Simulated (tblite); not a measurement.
Geometry relaxation, with input and output: C3H8O3SSi

The run: geometry relaxation of C3H8O3SSi, SMILES O=S1(=O)C[C@H]([SiH3])CO1. Method and program: GFN2-xTB geometry optimisation, gas phase (tblite 0.8.0).

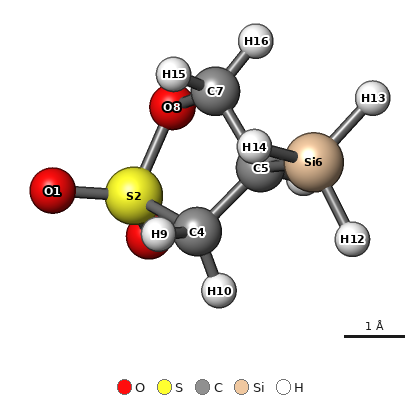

Figure 1. The structure as given in the input (ball-and-stick view, seen at an oblique angle; atoms are numbered from 1 in the order of the input).

Input:
```
{"job": {"xc": "GFN2-xTB", "basis": "xTB", "kind": "relax"}, "charge": 0, "multiplicity": 1}
O     -2.695000    -1.408200     0.505700
S     -2.103100    -0.378800    -0.306100
O     -2.840000     0.076800    -1.449700
C     -0.375900    -0.829000    -0.716700
C      0.395600     0.384800    -0.242600
Si     2.241000     0.044400     0.106600
C     -0.385000     0.848000     0.989800
O     -1.749000     0.919700     0.613500
H     -0.166000    -1.737300    -0.144400
H     -0.322800    -1.018600    -1.789300
H      0.289200     1.172400    -1.002900
H      2.850700    -0.417600    -1.140900
H      2.862900     1.291000     0.563200
H      2.333600    -0.991000     1.141400
H     -0.266000     0.131700     1.828100
H     -0.082100     1.851300     1.324200
```

The first line tells a small driver script what to run in tblite; the rest is the geometry in Å.

Machine: 1 CPU thread, shared host.

Launch command:
```bash
OMP_NUM_THREADS=1 python <driver script> task.json out
```

The program's output:
```
step      E/eV     max force
  0    -753.43751    0.551
  1    -753.44652    0.368
  2    -753.44969    0.178
  3    -753.45122    0.064
  4    -753.45142    0.067
  5    -753.45158    0.033
  6    -753.45169    0.030
  7    -753.45180    0.029
  8    -753.45184    0.022
  9    -753.45187    0.013
 10    -753.45189    0.012
 11    -753.45190    0.010
 12    -753.45193    0.015
 13    -753.45196    0.016
 14    -753.45201    0.018
 15    -753.45205    0.016
 16    -753.45209    0.017
 17    -753.45213    0.018
 18    -753.45218    0.024
 19    -753.45227    0.030
 20    -753.45236    0.031
 21    -753.45244    0.020
 22    -753.45251    0.021
 23    -753.45258    0.029
 24    -753.45269    0.031
 25    -753.45280    0.023
 26    -753.45289    0.022
 27    -753.45298    0.023
 28    -753.45309    0.038
 29    -753.45325    0.045
 30    -753.45343    0.039
 31    -753.45359    0.032
 32    -753.45371    0.024
 33    -753.45381    0.026
 34    -753.45391    0.027
 35    -753.45400    0.024
 36    -753.45409    0.027
 37    -753.45422    0.036
 38    -753.45441    0.042
 39    -753.45466    0.043
 40    -753.45493    0.045
 41    -753.45517    0.062
 42    -753.45535    0.075
 43    -753.45568    0.050
 44    -753.45601    0.067
 45    -753.45626    0.041
 46    -753.45644    0.036
 47    -753.45659    0.035
 48    -753.45674    0.034
 49    -753.45691    0.028
 50    -753.45704    0.026
 51    -753.45714    0.026
 52    -753.45722    0.021
 53    -753.45729    0.014
 54    -753.45732    0.014
 55    -753.45735    0.016
 56    -753.45740    0.017
 57    -753.45747    0.022
 58    -753.45754    0.019
 59    -753.45760    0.015
 60    -753.45762    0.013
 61    -753.45764    0.011
 62    -753.45766    0.009
 63    -753.45767    0.009
 64    -753.45768    0.008
 65    -753.45769    0.006
 66    -753.45769    0.005
 67    -753.45770    0.004
```

Trajectory as extended XYZ (Å, eV, eV/Å), 12 frames, from step=0 to step=67:
```
16
Properties=species:S:1:pos:R:3:forces:R:3 step=0 energy=-753.43751
O    -2.6950   -1.4082    0.5057    0.2350   0.4090  -0.2840
S    -2.1031   -0.3788   -0.3061   -0.3580  -0.1150  -0.0840
O    -2.8400    0.0768   -1.4497    0.2660  -0.1820   0.4190
C    -0.3759   -0.8290   -0.7167    0.0510  -0.0600  -0.0410
C     0.3956    0.3848   -0.2426   -0.0710  -0.0450  -0.0400
Si    2.2410    0.0444    0.1066    0.0110  -0.0120   0.0350
C    -0.3850    0.8480    0.9898   -0.1090   0.0340   0.0790
O    -1.7490    0.9197    0.6135    0.2450  -0.1340   0.0970
H    -0.1660   -1.7373   -0.1444   -0.0400   0.2090  -0.1330
H    -0.3228   -1.0186   -1.7893   -0.0020   0.0480   0.2330
H     0.2892    1.1724   -1.0029    0.0020  -0.1220   0.1170
H     2.8507   -0.4176   -1.1409   -0.0080   0.0090   0.0290
H     2.8629    1.2910    0.5632   -0.0330  -0.0640  -0.0210
H     2.3336   -0.9910    1.1414   -0.0050   0.0560  -0.0570
H    -0.2660    0.1317    1.8281   -0.0690   0.2230  -0.2670
H    -0.0821    1.8513    1.3242   -0.1160  -0.2550  -0.0820
16
Properties=species:S:1:pos:R:3:forces:R:3 step=6 energy=-753.45169
O    -2.6879   -1.3987    0.5028    0.0160  -0.0030   0.0140
S    -2.0999   -0.3773   -0.3052    0.0070  -0.0090   0.0090
O    -2.8335    0.0744   -1.4411    0.0060   0.0110  -0.0070
C    -0.3762   -0.8260   -0.7158    0.0010  -0.0100  -0.0050
C     0.3957    0.3810   -0.2416   -0.0180  -0.0020   0.0000
Si    2.2390    0.0433    0.1068    0.0080  -0.0080   0.0050
C    -0.3871    0.8461    0.9854   -0.0200   0.0040   0.0220
O    -1.7454    0.9128    0.6183    0.0160   0.0050   0.0060
H    -0.1675   -1.7289   -0.1491   -0.0010   0.0000   0.0030
H    -0.3223   -1.0147   -1.7813    0.0020   0.0170  -0.0030
H     0.2890    1.1653   -0.9973    0.0070   0.0080  -0.0150
H     2.8502   -0.4169   -1.1385    0.0030  -0.0030  -0.0050
H     2.8600    1.2867    0.5619   -0.0080  -0.0030   0.0010
H     2.3333   -0.9885    1.1386   -0.0010  -0.0070   0.0030
H    -0.2695    0.1389    1.8171   -0.0010  -0.0080  -0.0090
H    -0.0898    1.8420    1.3186   -0.0150   0.0090  -0.0170
16
Properties=species:S:1:pos:R:3:forces:R:3 step=12 energy=-753.45193
O    -2.6839   -1.3992    0.5055    0.0030  -0.0100   0.0080
S    -2.0983   -0.3777   -0.3040   -0.0150   0.0020   0.0000
O    -2.8318    0.0746   -1.4397   -0.0060  -0.0040  -0.0040
C    -0.3761   -0.8258   -0.7161    0.0100   0.0040  -0.0020
C     0.3949    0.3816   -0.2415    0.0110   0.0000  -0.0010
Si    2.2383    0.0411    0.1071    0.0070  -0.0030   0.0020
C    -0.3883    0.8470    0.9858    0.0010   0.0020  -0.0030
O    -1.7458    0.9127    0.6189   -0.0010   0.0020   0.0010
H    -0.1674   -1.7291   -0.1499    0.0030   0.0010  -0.0070
H    -0.3219   -1.0107   -1.7822   -0.0010   0.0020  -0.0010
H     0.2905    1.1654   -0.9988    0.0010   0.0000   0.0030
H     2.8507   -0.4180   -1.1390   -0.0050   0.0000   0.0090
H     2.8575    1.2857    0.5624   -0.0060  -0.0090   0.0000
H     2.3329   -0.9910    1.1393   -0.0030   0.0010  -0.0070
H    -0.2697    0.1382    1.8160    0.0020   0.0090   0.0000
H    -0.0936    1.8445    1.3160    0.0000   0.0010   0.0020
16
Properties=species:S:1:pos:R:3:forces:R:3 step=18 energy=-753.45218
O    -2.6754   -1.4041    0.5117    0.0040   0.0110  -0.0040
S    -2.0982   -0.3805   -0.3017    0.0090   0.0060  -0.0010
O    -2.8372    0.0672   -1.4361   -0.0010  -0.0120   0.0180
C    -0.3747   -0.8221   -0.7187   -0.0070   0.0010  -0.0040
C     0.3963    0.3842   -0.2414   -0.0060   0.0010  -0.0040
Si    2.2378    0.0360    0.1096   -0.0190   0.0080  -0.0050
C    -0.3889    0.8519    0.9842    0.0030  -0.0050  -0.0050
O    -1.7466    0.9136    0.6176   -0.0110  -0.0080  -0.0090
H    -0.1635   -1.7283   -0.1583    0.0020   0.0010   0.0020
H    -0.3222   -1.0020   -1.7856   -0.0020   0.0020  -0.0070
H     0.2956    1.1673   -0.9999    0.0030   0.0040   0.0070
H     2.8495   -0.4224   -1.1360    0.0050  -0.0040  -0.0060
H     2.8519    1.2808    0.5662    0.0190   0.0090   0.0120
H     2.3293   -0.9989    1.1379   -0.0030  -0.0080   0.0080
H    -0.2679    0.1463    1.8161   -0.0030  -0.0080   0.0110
H    -0.0977    1.8505    1.3141    0.0080   0.0030  -0.0130
16
Properties=species:S:1:pos:R:3:forces:R:3 step=24 energy=-753.45269
O    -2.6545   -1.4120    0.5277    0.0070  -0.0110   0.0180
S    -2.0961   -0.3867   -0.2961   -0.0030  -0.0180   0.0020
O    -2.8535    0.0457   -1.4235   -0.0080   0.0120  -0.0160
C    -0.3732   -0.8143   -0.7282   -0.0080  -0.0020   0.0000
C     0.3969    0.3891   -0.2431   -0.0010  -0.0010   0.0050
Si    2.2337    0.0293    0.1155    0.0290  -0.0040   0.0110
C    -0.3909    0.8591    0.9800   -0.0070   0.0050   0.0050
O    -1.7493    0.9141    0.6125    0.0180   0.0130   0.0030
H    -0.1543   -1.7243   -0.1769   -0.0050  -0.0010  -0.0100
H    -0.3257   -0.9829   -1.7975   -0.0030  -0.0030   0.0050
H     0.3065    1.1762   -0.9982   -0.0100   0.0020  -0.0080
H     2.8479   -0.4317   -1.1291   -0.0010   0.0140   0.0070
H     2.8529    1.2699    0.5819    0.0070  -0.0210   0.0000
H     2.3177   -1.0157    1.1363   -0.0090   0.0190  -0.0030
H    -0.2683    0.1614    1.8194   -0.0040   0.0040  -0.0210
H    -0.1018    1.8621    1.2991   -0.0030  -0.0070   0.0040
16
Properties=species:S:1:pos:R:3:forces:R:3 step=30 energy=-753.45343
O    -2.6185   -1.4245    0.5583    0.0010   0.0250  -0.0120
S    -2.0949   -0.3974   -0.2868    0.0010   0.0290   0.0000
O    -2.8786    0.0158   -1.4041   -0.0010  -0.0310   0.0230
C    -0.3736   -0.8036   -0.7416    0.0260  -0.0030  -0.0040
C     0.3989    0.3962   -0.2470    0.0050   0.0020  -0.0110
Si    2.2325    0.0202    0.1255   -0.0330   0.0060  -0.0120
C    -0.3941    0.8706    0.9712    0.0070  -0.0080  -0.0070
O    -1.7510    0.9197    0.6001   -0.0150   0.0070  -0.0010
H    -0.1456   -1.7221   -0.2091    0.0010  -0.0060   0.0130
H    -0.3342   -0.9574   -1.8131   -0.0060   0.0070  -0.0130
H     0.3156    1.1868   -0.9997    0.0120  -0.0140  -0.0110
H     2.8494   -0.4345   -1.1193    0.0080   0.0030  -0.0020
H     2.8680    1.2449    0.6083    0.0010   0.0070   0.0020
H     2.2939   -1.0306    1.1400   -0.0050  -0.0050   0.0090
H    -0.2724    0.1788    1.8139    0.0000  -0.0160   0.0110
H    -0.1075    1.8763    1.2829   -0.0040  -0.0040   0.0160
16
Properties=species:S:1:pos:R:3:forces:R:3 step=36 energy=-753.45409
O    -2.5788   -1.4291    0.5912    0.0010   0.0010   0.0220
S    -2.0910   -0.4039   -0.2767   -0.0060  -0.0060   0.0050
O    -2.9069   -0.0234   -1.3819    0.0090   0.0030  -0.0030
C    -0.3709   -0.7928   -0.7568   -0.0170   0.0100   0.0040
C     0.4012    0.4039   -0.2529    0.0010   0.0000  -0.0020
Si    2.2271    0.0109    0.1349   -0.0020   0.0010  -0.0020
C    -0.3971    0.8809    0.9621    0.0050   0.0000  -0.0070
O    -1.7531    0.9293    0.5873    0.0010  -0.0090  -0.0250
H    -0.1353   -1.7189   -0.2399   -0.0010   0.0110  -0.0080
H    -0.3442   -0.9277   -1.8316    0.0020  -0.0060   0.0080
H     0.3309    1.1932   -1.0080    0.0040   0.0060   0.0100
H     2.8531   -0.4361   -1.1080    0.0060  -0.0070  -0.0050
H     2.8789    1.2197    0.6346   -0.0100   0.0240   0.0030
H     2.2663   -1.0460    1.1439   -0.0030  -0.0130   0.0040
H    -0.2771    0.1919    1.8080   -0.0080  -0.0140  -0.0120
H    -0.1151    1.8879    1.2734    0.0170  -0.0010   0.0080
16
Properties=species:S:1:pos:R:3:forces:R:3 step=42 energy=-753.45535
O    -2.5296   -1.4175    0.6524    0.0090  -0.0300   0.0210
S    -2.0872   -0.4112   -0.2604    0.0580   0.0160  -0.0070
O    -2.9369   -0.0797   -1.3540   -0.0570   0.0160  -0.0460
C    -0.3720   -0.7763   -0.7755    0.0020  -0.0220   0.0000
C     0.4074    0.4129   -0.2642   -0.0100  -0.0060   0.0150
Si    2.2232    0.0022    0.1469    0.0380  -0.0080   0.0120
C    -0.3979    0.8874    0.9461   -0.0220   0.0050   0.0200
O    -1.7500    0.9489    0.5546    0.0180   0.0570   0.0160
H    -0.1240   -1.7073   -0.2764    0.0140  -0.0410   0.0050
H    -0.3586   -0.8966   -1.8518   -0.0100  -0.0040  -0.0140
H     0.3564    1.2050   -1.0169   -0.0210   0.0250   0.0080
H     2.8655   -0.4389   -1.0926   -0.0090   0.0040   0.0370
H     2.8738    1.2081    0.6646   -0.0290  -0.0380  -0.0120
H     2.2261   -1.0676    1.1472    0.0210   0.0330  -0.0300
H    -0.2973    0.1834    1.7825   -0.0040   0.0020  -0.0100
H    -0.1107    1.8866    1.2772    0.0020  -0.0090  -0.0150
16
Properties=species:S:1:pos:R:3:forces:R:3 step=48 energy=-753.45674
O    -2.4653   -1.4074    0.7101    0.0070   0.0030   0.0060
S    -2.0799   -0.4167   -0.2457    0.0000   0.0090  -0.0060
O    -2.9739   -0.1377   -1.3197    0.0000   0.0030   0.0030
C    -0.3711   -0.7634   -0.7963    0.0050   0.0050  -0.0100
C     0.4111    0.4208   -0.2728    0.0010  -0.0020  -0.0010
Si    2.2175   -0.0093    0.1604   -0.0110   0.0000  -0.0050
C    -0.4025    0.8976    0.9310    0.0070  -0.0060   0.0020
O    -1.7481    0.9739    0.5217    0.0000  -0.0050  -0.0030
H    -0.1085   -1.7045   -0.3216   -0.0080   0.0030  -0.0100
H    -0.3765   -0.8618   -1.8751   -0.0010   0.0010  -0.0120
H     0.3746    1.2221   -1.0174   -0.0160  -0.0190  -0.0110
H     2.8768   -0.4452   -1.0691    0.0080  -0.0060  -0.0070
H     2.8668    1.1844    0.6986    0.0020   0.0100   0.0090
H     2.1932   -1.0879    1.1463    0.0240  -0.0080   0.0140
H    -0.3188    0.1834    1.7595   -0.0170   0.0140   0.0260
H    -0.1073    1.8913    1.2696   -0.0020  -0.0030   0.0050
16
Properties=species:S:1:pos:R:3:forces:R:3 step=54 energy=-753.45732
O    -2.4377   -1.4050    0.7293   -0.0040   0.0060  -0.0020
S    -2.0764   -0.4191   -0.2410   -0.0100   0.0000   0.0020
O    -2.9870   -0.1567   -1.3050   -0.0030  -0.0050  -0.0010
C    -0.3713   -0.7577   -0.8075   -0.0050  -0.0030   0.0030
C     0.4119    0.4218   -0.2746    0.0000  -0.0040   0.0040
Si    2.2153   -0.0158    0.1657   -0.0010   0.0010  -0.0010
C    -0.4047    0.9021    0.9271    0.0050   0.0020   0.0010
O    -1.7482    0.9805    0.5103    0.0050  -0.0090   0.0010
H    -0.1054   -1.7033   -0.3444   -0.0080  -0.0110  -0.0050
H    -0.3822   -0.8456   -1.8875    0.0000   0.0100   0.0000
H     0.3763    1.2231   -1.0193    0.0130  -0.0030   0.0050
H     2.8810   -0.4515   -1.0614   -0.0010   0.0050   0.0010
H     2.8623    1.1753    0.7139    0.0010   0.0040  -0.0010
H     2.1923   -1.0983    1.1484    0.0090   0.0040   0.0030
H    -0.3295    0.1937    1.7618   -0.0020  -0.0020  -0.0080
H    -0.1088    1.8960    1.2639    0.0020   0.0050  -0.0040
16
Properties=species:S:1:pos:R:3:forces:R:3 step=60 energy=-753.45762
O    -2.4338   -1.3994    0.7380   -0.0020  -0.0040  -0.0010
S    -2.0778   -0.4189   -0.2395    0.0030   0.0020   0.0030
O    -2.9933   -0.1642   -1.3011   -0.0020   0.0040  -0.0010
C    -0.3740   -0.7584   -0.8108    0.0010   0.0050   0.0020
C     0.4129    0.4170   -0.2732    0.0020   0.0010   0.0010
Si    2.2169   -0.0163    0.1684    0.0030  -0.0040   0.0050
C    -0.4050    0.9019    0.9254   -0.0040  -0.0040   0.0020
O    -1.7472    0.9838    0.5045    0.0010   0.0060  -0.0050
H    -0.1124   -1.7092   -0.3556    0.0050   0.0040  -0.0070
H    -0.3848   -0.8354   -1.8917   -0.0100  -0.0080   0.0040
H     0.3837    1.2189   -1.0174    0.0030   0.0000  -0.0020
H     2.8836   -0.4492   -1.0591    0.0000   0.0060   0.0010
H     2.8588    1.1776    0.7174   -0.0010   0.0020  -0.0060
H     2.2025   -1.0973    1.1523    0.0020  -0.0040   0.0050
H    -0.3360    0.1933    1.7600    0.0030  -0.0030   0.0040
H    -0.1060    1.8953    1.2622   -0.0040  -0.0050  -0.0060
16
Properties=species:S:1:pos:R:3:forces:R:3 step=67 energy=-753.45770
O    -2.4377   -1.3978    0.7365   -0.0020  -0.0020   0.0020
S    -2.0788   -0.4174   -0.2401    0.0030  -0.0010  -0.0020
O    -2.9925   -0.1607   -1.3027    0.0000   0.0020   0.0010
C    -0.3749   -0.7595   -0.8101    0.0010   0.0000  -0.0010
C     0.4134    0.4150   -0.2724    0.0000  -0.0010  -0.0020
Si    2.2180   -0.0161    0.1694   -0.0010   0.0000   0.0000
C    -0.4048    0.8999    0.9260    0.0000   0.0000  -0.0010
O    -1.7463    0.9846    0.5039   -0.0020   0.0000   0.0010
H    -0.1132   -1.7105   -0.3554    0.0000   0.0010  -0.0010
H    -0.3878   -0.8380   -1.8908   -0.0010   0.0000   0.0010
H     0.3849    1.2170   -1.0167    0.0010   0.0000  -0.0010
H     2.8842   -0.4460   -1.0594    0.0010  -0.0010   0.0010
H     2.8573    1.1814    0.7136   -0.0010  -0.0010   0.0000
H     2.2083   -1.0959    1.1549    0.0000   0.0010   0.0000
H    -0.3369    0.1908    1.7603    0.0000  -0.0010   0.0010
H    -0.1051    1.8928    1.2628    0.0020   0.0020   0.0000
```

Key numbers:

| quantity | value |
| --- | --- |
| outcome | converged |
| total energy | −753.4577 eV |
| wall time | 0.8 s |
| peak memory | 1.2 GiB |

Hardware: one thread of Intel Xeon Platinum 8259CL. The machine was shared with other jobs.
